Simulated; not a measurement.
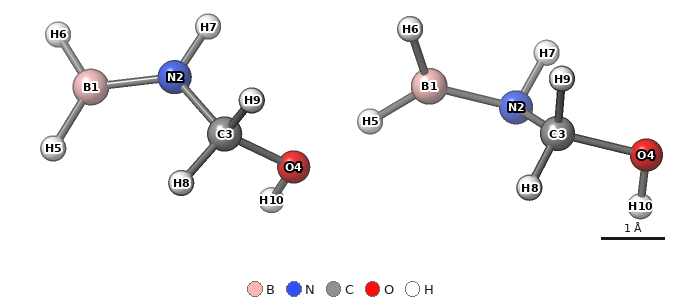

Two geometries of CH6BNO (coarse preliminary run), drawn at one scale. One is the start of a relaxation, the other its converged end. Style: ball-and-stick. Shown from a free direction.

Level of theory: RKS PBE-D4/def2-SVP. Set-up: force threshold 0.03 eV/Å; at most 200 steps.

**Which one is relaxed?**

The left one is the relaxed one. The start comes from a force field. H6 moves most after the best rigid fit: 1.60 Å. By element the largest moves are H 1.60 Å, N 0.73 Å, O 0.35 Å, C 0.18 Å, B 0.15 Å. Among the contacts that change: C3–O4 1.503 → 1.406 Å, B1–N2 1.467 → 1.399 Å, C3–H8 1.066 → 1.115 Å, C3–H9 1.156 → 1.111 Å. Among the angles between lasting bonds that change: B1–N2–C3 107.9° → 127.0°, B1–N2–H7 108.9° → 120.2°, H5–B1–H6 115.1° → 122.3°. After 16 geometry steps the energy has fallen by 186.5 kJ/mol. Largest force component: 3.4 eV/Å at the start, 0.02 eV/Å at the end. Cost: 26 s on 2 threads of Arm Neoverse V1 (shared host).
